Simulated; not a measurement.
Geometry relaxation, with input and output: ThIr$_{3}$B$_{2}$

- system: ThIr$_{3}$B$_{2}$ (P6/mmm, 6 atoms in the cell)
- method: DFT PBEsol, scalar-relativistic, plane waves, PAW, no spin polarisation

The structure derives from an entry of the Crystallography Open Database. It belongs to a series of runs on one base structure; here: volume 13.682 Å³/atom. Figures and captions count atoms from 1; the log counts them from 0 in places.

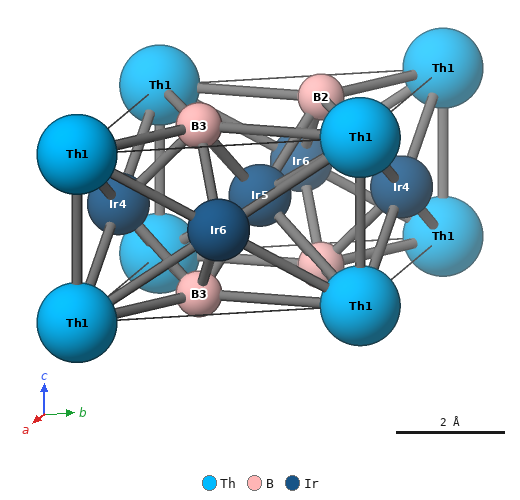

Fig. 1: The input geometry (ball-and-stick view of the cell of the calculation, seen slightly off an axis; atoms are numbered from 1 in the order of the input).

**Results in brief**

- outcome: converged
- space group (tolerance 0.01 Å): P6/mmm (191)
- electrons treated: 69
- free energy: −48762.8877 eV
- Fermi energy: 21.233 eV
- gap on the k-point mesh: none (metallic)
- pressure: −0.03 GPa
- final volume: 82.09 Å³
- largest force (length of the vector) at the end: under 0.001 eV/Å
- final cell: a = 5.421 Å, b = 5.421 Å, c = 3.225 Å, α = 90.00°, β = 90.00°, γ = 120.00°
- hardware: 4 threads of an x86-64 CPU, shared host
- wall time: 12 s (CPU time 24 s)
- peak memory: 0.5 GiB

**Notes**

Spin–orbit coupling is left out, which matters for Ir and Th.

**Input**
```yaml
crystal:
  lattice:
    - [5.4176953845, 1.0e-10, 0.0]
    - [-2.7088476923, 4.6918618329, 0.0]
    - [0.0, 0.0, 3.2296262436]
  atoms:
    - { symbol: Th, position: [0.0, 0.0, 0.0] }
    - { symbol: B, position: [0.3333333333, 0.6666666667, 0.0] }
    - { symbol: B, position: [0.6666666667, 0.3333333333, 0.0] }
    - { symbol: Ir, position: [0.5, 0.0, 0.5] }
    - { symbol: Ir, position: [0.5, 0.5, 0.5] }
    - { symbol: Ir, position: [0.0, 0.5, 0.5] }
basis:
  ecutwfc: 420
  ecutrho_ratio: 4
kpoints:
  mp_grid: { grid: [4, 4, 6] }
hamiltonian:
  xc: pbesol
scf:
  occupations: { method: gaussian, width: 0.05 }
output:
  forces: true
  stress: true
  eigenvalues: true
relax:
  f_tol: 0.01
  max_steps: 40
  cell: { stress_tol: 0.1, fix: [volume] }
```

**The program's output**
```
Engine: dft, x86_64-unknown-linux-gnu
Pseudopotentials: kind: paw
Pseudopotential: Th, paw, valence charge 12, recommended cutoff 420 eV (normal), Th.paw
Pseudopotential: B, paw, valence charge 3, recommended cutoff 420 eV (normal), B.paw
Pseudopotential: Ir, paw, valence charge 17, recommended cutoff 420 eV (normal), Ir.paw
Functional definition: PBEsol
  exchange = pbesol_x
  correlation = pbesol_c
Crystal: 6 atoms, lattice volume = 82.094 Å³
Basis set: ecut = 420 eV, 1601 PW (Γ), exchange–correlation on 80×80×48 points (8 copies of the dense FFT grid, shifted against one another)
Bands: 42, of which v1, the nominal top of the filled ones, is band 35 counted from 1 (34 counted from 0)
Symmetry: 24 space group operations
Space group: P6/mmm (ITA 191), of the structure as read, at distance tolerance 4.3e-5 Å
k-points: 16 of 96
Non-local potential: Th, projectors of the file, l = 0: 3, l = 1: 2, l = 2: 2, l = 3: 3
Non-local potential: B, projectors of the file, l = 0: 2, l = 1: 2, l = 2: 1
Non-local potential: Ir, projectors of the file, l = 0: 3, l = 1: 2, l = 2: 2, l = 3: 1
PAW form: soft (Blöchl's): semilocal exchange-correlation on the pseudo side does not see the compensation charge
PAW frozen core: Th, regenerated for the run's functional, and the local potential with it (the file was generated under x = pbe(κ = 0.804, μ = 0.2195149727645171), c = pbe(β = 0.06672455060314922))
PAW frozen core: B, regenerated for the run's functional, and the local potential with it (the file was generated under x = pbe(κ = 0.804, μ = 0.2195149727645171), c = pbe(β = 0.06672455060314922))
PAW frozen core: Ir, regenerated for the run's functional, and the local potential with it (the file was generated under x = pbe(κ = 0.804, μ = 0.2195149727645171), c = pbe(β = 0.06672455060314922))
PAW one-centre angular grid: Th, 590 points (default); XC on 64 Gauss nodes
PAW one-centre angular grid: B, 110 points (default); XC on 64 Gauss nodes
PAW one-centre angular grid: Ir, 590 points (default); XC on 64 Gauss nodes
Initial density: superposition of atomic densities (neutral atoms: chi_scale 0, normalization atom), corrected by the library's trained network
Initial wavefunctions: pseudopotential atomic-orbital guess
Functional: x = pbesol(κ = 0.804, μ = 0.12345679012345678), c = pbesol(β = 0.046)
SCF iter   1: F=—  HF=-48762.891702 eV  |F-HF|=—  |Δ(HF+E_count)|=         —  Δρ=5.76e-3  dr2=2.35e-2  ethr=1.77e-3  ⟨swp⟩=4.8  Hψ=2339  notcnv=0
preconditioner: auto → Resta (q_TF=auto, 2.650 Å⁻¹)  ε∞=11.9  [insulator: Δε(μ)=0.146 eV  Ē_g=8.155 eV  σ=0.050 eV  W_gap=0.63  n_scr=26 (ndim 8)  ℏωp=26.9 eV  f_vac=0.000  D(μ)=0.87/eV (n_scr^D=6)  ε∞_Penn≈11.9]
SCF iter   2: F=—  HF=-48762.888881 eV  |F-HF|=—  |Δ(HF+E_count)|=   2.82e-3  Δρ=3.15e-3  dr2=7.00e-3  ethr=3.40e-5  ⟨swp⟩=1.9  Hψ=870  notcnv=0  defer=1
SCF iter   3: F=—  HF=-48762.887561 eV  |F-HF|=—  |Δ(HF+E_count)|=   1.32e-3  Δρ=3.89e-4  dr2=1.01e-4  ethr=1.01e-5  ⟨swp⟩=2.0  Hψ=1011  notcnv=0  defer=1
SCF iter   4: F=—  HF=-48762.887542 eV  |F-HF|=—  |Δ(HF+E_count)|=   1.92e-5  Δρ=9.84e-5  dr2=1.20e-5  ethr=1.46e-7  ⟨swp⟩=2.0  Hψ=992  notcnv=0  defer=1
SCF iter   5: F=—  HF=-48762.887540 eV  |F-HF|=—  |Δ(HF+E_count)|=   1.32e-6  Δρ=2.47e-5  dr2=4.83e-7  ethr=1.74e-8  ⟨swp⟩=2.0  Hψ=840  notcnv=0  defer=1
SCF iter   6: F=-48762.887540 eV  HF=-48762.887540 eV  |F-HF|=4.34e-9  |Δ(HF+E_count)|=   7.00e-8  Δρ=3.10e-6  dr2=8.24e-9  ethr=1.45e-10  ⟨swp⟩=9.6  Hψ=2728  notcnv=0
SCF 1 converged in 6 iterations: F = -48762.887540 eV  dr2 = 8.24e-9
  greatest PAW one-centre occupation: 1.000 electrons in one spin orbital (limit 2), on the Ir atom at site 5 (counted from 0), in its partial waves of l = 0
relax step   1: F+E_penalty+E_count = -48762.88754033 eV  Δ(F+E_penalty+E_count) = +0.000e0 eV  max|allowed force component| = 1.480e-16 eV/Å  Δτ_max = 0.0000 Å  P = +0.003 GPa  Ω = 82.094 Å³  fix = [volume]  reactions: volume +0.003 GPa  (6 SCF iters, dr2 threshold 1.00e-7 eV, accepted)
Initial density: handed on by an earlier stage of this run
Initial wavefunctions: those handed on with the density
iter 1 solved again at ethr=2.45e-7 eV; its pass at ethr=3.10e-3 eV (dr2=1.69e-4 eV) is discarded
SCF iter   1: F=—  HF=-48762.887678 eV  |F-HF|=—  |Δ(HF+E_count)|=         —  Δρ=3.55e-4  dr2=1.55e-4  ethr=2.45e-7  ⟨swp⟩=3.0  Hψ=3260  notcnv=0
preconditioner: auto → Resta (q_TF=auto, 2.650 Å⁻¹)  ε∞=11.8  [insulator: Δε(μ)=0.161 eV  Ē_g=8.160 eV  σ=0.050 eV  W_gap=0.85  n_scr=26 (ndim 8)  ℏωp=26.9 eV  f_vac=0.000  D(μ)=0.93/eV (n_scr^D=6)  ε∞_Penn≈11.8]
SCF iter   2: F=—  HF=-48762.887649 eV  |F-HF|=—  |Δ(HF+E_count)|=   2.84e-5  Δρ=1.84e-4  dr2=3.95e-5  ethr=2.25e-7  ⟨swp⟩=1.6  Hψ=682  notcnv=0
SCF iter   3: F=—  HF=-48762.887638 eV  |F-HF|=—  |Δ(HF+E_count)|=   1.13e-5  Δρ=3.57e-5  dr2=1.47e-6  ethr=5.72e-8  ⟨swp⟩=2.0  Hψ=940  notcnv=0
iter 4 did not close the SCF: its close was put off for the readings that it lacked (scf_convergence_deferred on its scf_iter line)
SCF iter   4: F=-48762.887637 eV  HF=-48762.887637 eV  |F-HF|=9.43e-9  |Δ(HF+E_count)|=   4.45e-7  Δρ=6.98e-6  dr2=2.90e-8  ethr=2.13e-9  ⟨swp⟩=2.0  Hψ=953  notcnv=0
iter 5 did not close the SCF: its close was put off for the readings that it lacked (scf_convergence_deferred on its scf_iter line)
SCF iter   5: F=-48762.887637 eV  HF=-48762.887637 eV  |F-HF|=8.73e-11  |Δ(HF+E_count)|=   2.20e-9  Δρ=1.03e-6  dr2=5.98e-10  ethr=4.20e-11  ⟨swp⟩=2.1  Hψ=986  notcnv=0
SCF iter   6: F=-48762.887637 eV  HF=-48762.887637 eV  |F-HF|=7.28e-12  |Δ(HF+E_count)|=  8.00e-11  Δρ=1.28e-7  dr2=1.44e-11  ethr=1.00e-12  ⟨swp⟩=1.2  Hψ=1767  notcnv=0
SCF 2 converged in 6 iterations: F = -48762.887637 eV  dr2 = 1.44e-11
relax step   2: F+E_penalty+E_count = -48762.88763741 eV  Δ(F+E_penalty+E_count) = -9.708e-5 eV  max|allowed force component| = 4.934e-17 eV/Å  Δτ_max = 0.0000 Å  P = -0.051 GPa  Ω = 82.094 Å³  energy of the carried Pulay correction = -5.770e-6 eV  fix = [volume]  reactions: volume -0.051 GPa  (6 SCF iters, dr2 threshold 3.24e-7 eV, accepted)
iter 1 solved again at ethr=3.30e-8 eV; its pass at ethr=3.10e-3 eV (dr2=2.28e-5 eV) is discarded
SCF iter   1: F=—  HF=-48762.887740 eV  |F-HF|=—  |Δ(HF+E_count)|=         —  Δρ=1.43e-4  dr2=2.21e-5  ethr=3.30e-8  ⟨swp⟩=3.0  Hψ=3233  notcnv=0
preconditioner: auto → Resta (q_TF=auto, 2.650 Å⁻¹)  ε∞=11.8  [insulator: Δε(μ)=0.177 eV  Ē_g=8.164 eV  σ=0.050 eV  W_gap=0.85  n_scr=26 (ndim 8)  ℏωp=26.9 eV  f_vac=0.000  D(μ)=0.94/eV (n_scr^D=6)  ε∞_Penn≈11.8]
SCF iter   2: F=—  HF=-48762.887734 eV  |F-HF|=—  |Δ(HF+E_count)|=   5.21e-6  Δρ=7.28e-5  dr2=5.38e-6  ethr=3.20e-8  ⟨swp⟩=1.4  Hψ=679  notcnv=0
SCF iter   3: F=—  HF=-48762.887733 eV  |F-HF|=—  |Δ(HF+E_count)|=   1.55e-6  Δρ=1.31e-5  dr2=1.86e-7  ethr=7.80e-9  ⟨swp⟩=2.0  Hψ=929  notcnv=0
iter 4 did not close the SCF: its close was put off for the readings that it lacked (scf_convergence_deferred on its scf_iter line)
SCF iter   4: F=-48762.887733 eV  HF=-48762.887733 eV  |F-HF|=1.21e-9  |Δ(HF+E_count)|=   5.63e-8  Δρ=2.53e-6  dr2=3.82e-9  ethr=2.69e-10  ⟨swp⟩=2.0  Hψ=960  notcnv=0
iter 5 did not close the SCF: its close was put off for the readings that it lacked (scf_convergence_deferred on its scf_iter line)
SCF iter   5: F=-48762.887733 eV  HF=-48762.887733 eV  |F-HF|=2.18e-11  |Δ(HF+E_count)|=  3.93e-10  Δρ=3.71e-7  dr2=7.60e-11  ethr=5.54e-12  ⟨swp⟩=2.2  Hψ=1001  notcnv=0
SCF iter   6: F=-48762.887733 eV  HF=-48762.887733 eV  |F-HF|=7.28e-12  |Δ(HF+E_count)|=  1.46e-11  Δρ=4.19e-8  dr2=1.50e-12  ethr=1.00e-12  ⟨swp⟩=1.1  Hψ=1418  notcnv=0
SCF 3 converged in 6 iterations: F = -48762.887733 eV  dr2 = 1.50e-12
relax step   3: F+E_penalty+E_count = -48762.88773278 eV  Δ(F+E_penalty+E_count) = -9.537e-5 eV  max|allowed force component| = 1.449e-16 eV/Å  Δτ_max = 0.0000 Å  P = -0.029 GPa  Ω = 82.094 Å³  energy of the carried Pulay correction = -3.329e-6 eV  fix = [volume]  reactions: volume -0.029 GPa  (6 SCF iters, dr2 threshold 1.74e-7 eV, accepted)
Initial wavefunctions: pseudopotential atomic-orbital guess (no wavefunctions were taken with the density)
iter 1 solved again at ethr=5.74e-8 eV; its pass at ethr=3.10e-3 eV (dr2=3.96e-5 eV) is discarded
SCF iter   1: F=—  HF=-48762.887706 eV  |F-HF|=—  |Δ(HF+E_count)|=         —  Δρ=6.37e-5  dr2=7.05e-8  ethr=5.74e-8  ⟨swp⟩=4.0  Hψ=4206  notcnv=0
preconditioner: auto → Resta (q_TF=auto, 2.650 Å⁻¹)  ε∞=11.8  [insulator: Δε(μ)=0.176 eV  Ē_g=8.163 eV  σ=0.050 eV  W_gap=0.85  n_scr=26 (ndim 8)  ℏωp=26.9 eV  f_vac=0.000  D(μ)=0.94/eV (n_scr^D=6)  ε∞_Penn≈11.8]
SCF iter   2: F=—  HF=-48762.887709 eV  |F-HF|=—  |Δ(HF+E_count)|=   3.09e-6  Δρ=3.23e-5  dr2=1.81e-8  ethr=1.02e-10  ⟨swp⟩=2.7  Hψ=1288  notcnv=0
iter 3 did not close the SCF: its close was put off for the readings that it lacked (scf_convergence_deferred on its scf_iter line)
SCF iter   3: F=-48762.887709 eV  HF=-48762.887709 eV  |F-HF|=3.64e-11  |Δ(HF+E_count)|=   2.76e-7  Δρ=3.25e-7  dr2=4.89e-11  ethr=2.62e-11  ⟨swp⟩=1.0  Hψ=672  notcnv=0
iter 4 did not close the SCF: its close was put off for the readings that it lacked (scf_convergence_deferred on its scf_iter line)
SCF iter   4: F=-48762.887709 eV  HF=-48762.887709 eV  |F-HF|=0.00e0  |Δ(HF+E_count)|=  3.64e-11  Δρ=1.03e-7  dr2=5.12e-12  ethr=1.00e-12  ⟨swp⟩=1.1  Hψ=673  notcnv=0
iter 5 did not close the SCF: its close was put off for the readings that it lacked (scf_convergence_deferred on its scf_iter line)
SCF iter   5: F=-48762.887709 eV  HF=-48762.887709 eV  |F-HF|=1.46e-11  |Δ(HF+E_count)|=    0.00e0  Δρ=2.68e-8  dr2=7.06e-13  ethr=1.00e-12  ⟨swp⟩=1.0  Hψ=672  notcnv=0
iter 6 did not close the SCF: its close was put off for the readings that it lacked (scf_convergence_deferred on its scf_iter line)
SCF iter   6: F=-48762.887709 eV  HF=-48762.887709 eV  |F-HF|=7.28e-12  |Δ(HF+E_count)|=  1.46e-11  Δρ=2.66e-9  dr2=7.72e-15  ethr=1.00e-12  ⟨swp⟩=1.0  Hψ=672  notcnv=0
SCF iter   7: F=-48762.887709 eV  HF=-48762.887709 eV  |F-HF|=1.46e-11  |Δ(HF+E_count)|=  2.91e-11  Δρ=1.27e-9  dr2=1.98e-15  ethr=1.00e-12  ⟨swp⟩=1.9  Hψ=1591  notcnv=0
SCF 4 converged in 7 iterations: F = -48762.887709 eV  dr2 = 1.98e-15
relax step   4: F+E_penalty+E_count = -48762.88770900 eV  Δ(F+E_penalty+E_count) = +2.379e-5 eV  max|allowed force component| = 2.190e-16 eV/Å  Δτ_max = 0.0000 Å  P = -0.029 GPa  Ω = 82.094 Å³  fix = [volume]  reactions: volume -0.029 GPa  stress off target by 1.41e-2 GPa on what of the cell is left free  SCF on the basis re-selected at this cell (its energy is not comparable with the rows above)  (7 SCF iters)
```

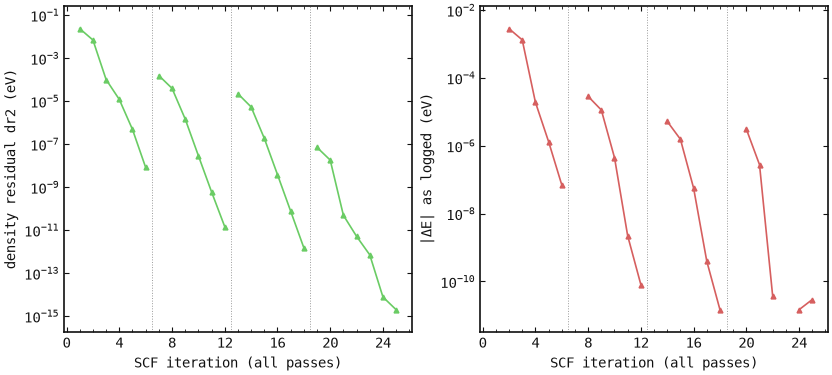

Fig. 2: Convergence of the self-consistent field: density residual dr2 and size of the energy change against the SCF iteration. The dotted lines part the SCF passes of the relaxation: geometry steps, rejected trials and re-solves on a re-selected basis. The passes take 6, 6, 6 and 7 iterations.

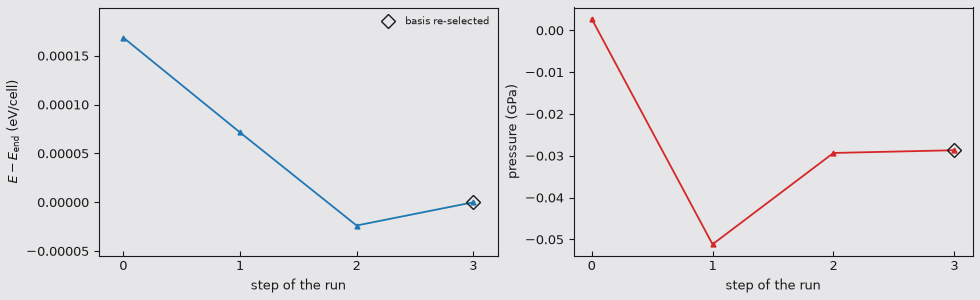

Fig. 3: Progress of the relaxation, step by step (the first geometry is step 0 here and step 1 in the log). The energy falls by 0.2 meV per cell of the calculation in 2 geometry steps. All forces vanish by symmetry, so only the cell relaxes. The pressure goes from 0.00 to −0.03 GPa. No atom moves by more than 0.005 Å relative to the cell. Among the contacts that change: Th1–Th1 3.230 → 3.225 Å. The space group stays P6/mmm (No. 191). A last SCF at the same geometry on a re-selected plane-wave basis shifts the energy by +0.0 meV per cell of the calculation. (Atoms are counted from 1 in the order of the input.)

```
basis re-selected at this cell: Δ(F+E_penalty+E_count) = +2.379e-5 eV, ΔP = +0.001 GPa vs the last step (what re-selecting the basis moved, of the pressure what is left beyond the Pulay correction that the steps carried, after the strain that the cell walked since its last selection, with what the two solves' SCF thresholds leave and, on support functions, any second-order correction that the steps lacked; it is no measure of the basis error at this ecutwfc). This SCF's stress stands 1.41e-2 GPa from its target on what of the cell is left free (relax.cell.stress_tol is 1.00e-1 GPa) and its largest allowed force component is 2.19e-16 eV/Å (relax.f_tol is 1.00e-2 eV/Å): within both
SCF converged after 7 iterations
Free energy (F): -48762.887709 eV
Harris-Foulkes:  -48762.887709 eV  (|F-HF|=1.46e-11)
Internal energy: -48762.886535 eV  (E = F + TS)
E sigma→0 (E₀):  -48762.887122 eV
Entropy (-TS):   -0.001174 eV (-0.196 meV/atom)
Fermi energy:    21.232797 eV
--- Per-component energies (eV) ---
  E_band       = -319.969457
  E_kinetic    = 2198.657025
  E_local      = -4761.494056  (includes V_loc(G=0)·N_el)
  E_nonlocal   = 410.713713
  E_hartree    = 1874.392269
  E_xc         = -1253.783223
  E_vxc        = -1158.862646  (∫ρ·V_xc dr)
  E_paw        = -39291.821827  (= ΣΔE_a)
  E_vpaw       = -757.768200  (= ΣTr[D̂ρ^β])
  E_aug_tail   = 0.000166  (compensation charges beyond the density's cutoff)
  E_ewald      = -7940.513208
  E_core_change = 0.962605  (= ΣΔE_core)
  E_smearing   = -0.001174  (= −TS)
  E_closure    = -0.000000  (closes the sum)
  Σ components = -48762.887709   (vs F -48762.887709, Δ=0.00e0)
--- Forces (eV/Å), atoms counted from 1 ---
  atom   1  Th     0.00000000    -0.00000000     0.00000000
  atom   2  B     -0.00000000     0.00000000     0.00000000
  atom   3  B      0.00000000    -0.00000000     0.00000000
  atom   4  Ir     0.00000000     0.00000000     0.00000000
  atom   5  Ir    -0.00000000     0.00000000     0.00000000
  atom   6  Ir    -0.00000000    -0.00000000     0.00000000
  max |Σ_I F_I| component: 1.85e-17 eV/Å
--- Stress (GPa, compression-positive) ---
       -0.021583      -0.000000       0.000000
       -0.000000      -0.021583       0.000000
        0.000000       0.000000      -0.042800
  P = ⅓ Tr σ = -0.0287 GPa (-0.287 kbar)
--- Band table (eV; the first three rows and the last of 16) ---
  k-point 0: bands = ["-71.2168", "-71.1818", "-71.1818", "-28.6737", "-28.2438", "-28.2438", "-28.0483", "-27.9779", "-27.9779", "-27.9089", "-27.9089", "-27.7854", "-17.9612", "3.8469", "3.8469", "5.3218", "9.0994", "13.5002", "13.5002", "14.4140", "14.4694", "14.7770", "15.2904", "16.3118", "16.3118", "17.6861", "17.6861", "19.2622", "19.2622", "20.1396", "20.1396", "20.3185", "20.7491", "20.7491", "21.1825", "21.7153", "22.5526", "22.6006", "22.6006", "23.7332", "23.9678", "23.9678"]
  k-point 1: bands = ["-71.2164", "-71.1813", "-71.1813", "-28.6717", "-28.2419", "-28.2419", "-28.0668", "-27.9948", "-27.9948", "-27.9075", "-27.9075", "-27.7843", "-17.8993", "3.9189", "3.9189", "4.4202", "9.5621", "12.8696", "13.9899", "13.9899", "14.6608", "16.0517", "16.2335", "16.5334", "16.5334", "17.0284", "17.0284", "19.3281", "19.3281", "19.5089", "19.5089", "19.9279", "20.6947", "21.3727", "21.3727", "22.3495", "22.5622", "22.9587", "22.9587", "23.5102", "23.5102", "24.0760"]
  k-point 2: bands = ["-71.2155", "-71.1805", "-71.1805", "-28.6679", "-28.2381", "-28.2381", "-28.1037", "-28.0285", "-28.0285", "-27.9047", "-27.9047", "-27.7819", "-17.7721", "2.9960", "4.0663", "4.0663", "10.7278", "11.8181", "14.0728", "15.0817", "15.0817", "16.1928", "16.1928", "17.0188", "17.2473", "17.2473", "17.7681", "19.0714", "19.0714", "19.3158", "19.4647", "19.4647", "19.9877", "20.3141", "20.3141", "22.1856", "22.1856", "22.5814", "23.3211", "24.2311", "24.2456", "24.2456"]
  k-point 15: bands = ["-71.2034", "-71.1917", "-71.1800", "-28.5029", "-28.3419", "-28.1636", "-28.0962", "-28.0708", "-28.0455", "-27.9835", "-27.9017", "-27.8439", "-17.7094", "2.4914", "4.1764", "4.1863", "11.9973", "12.8502", "13.0645", "14.7734", "15.2180", "15.8509", "16.3577", "16.3951", "16.9745", "17.0823", "17.5502", "17.8438", "19.2311", "19.4311", "19.4582", "19.6377", "20.1019", "20.4410", "20.4822", "20.8423", "21.9121", "22.9864", "23.6596", "23.9439", "24.0540", "24.6744"]
--- Relaxed structure (3 steps of the walk, 3 accepted, 1 SCFs on fresh bases) ---
  F+E_penalty+E_count = -48762.88770900 eV   max|allowed force component| = 2.190e-16 eV/Å   (the final SCF, on the basis selected at the relaxed cell)
  cell:  # Å, volume = 82.0941 Å³
    - [5.421289063168514, 7.891997443020024e-11, 0.0]
    - [-2.710644531652603, 4.694974049923213, 0.0]
    - [0.0, 0.0, 3.22534593609281]
  atoms:
    - { symbol: Th, position: [-4.353182899527931e-36, -9.014949812728255e-36, 0.0] }
    - { symbol: B, position: [0.3333333333333333, 0.6666666666666667, 0.0] }
    - { symbol: B, position: [0.6666666666666667, 0.3333333333333333, 0.0] }
    - { symbol: Ir, position: [0.5, 0.0, 0.49999999999999994] }
    - { symbol: Ir, position: [0.5, 0.49999999999999994, 0.49999999999999994] }
    - { symbol: Ir, position: [0.0, 0.5, 0.49999999999999994] }
```

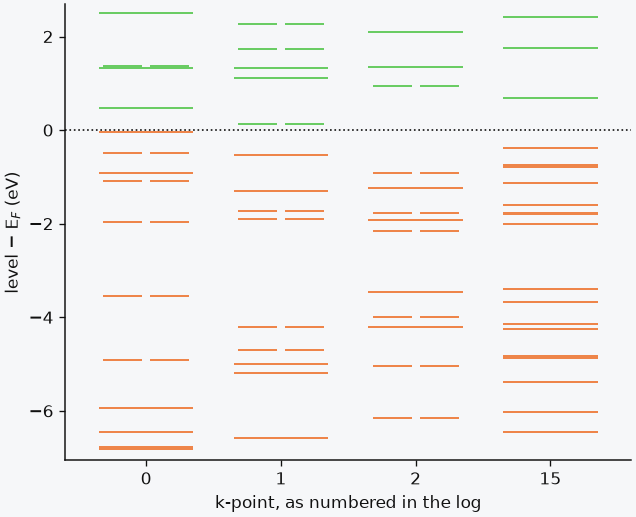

Fig. 4: Kohn–Sham levels near the Fermi level (dotted) at the few k-points that the log prints; levels within 0.02 eV of each other stand side by side. The system is metallic on the full mesh.
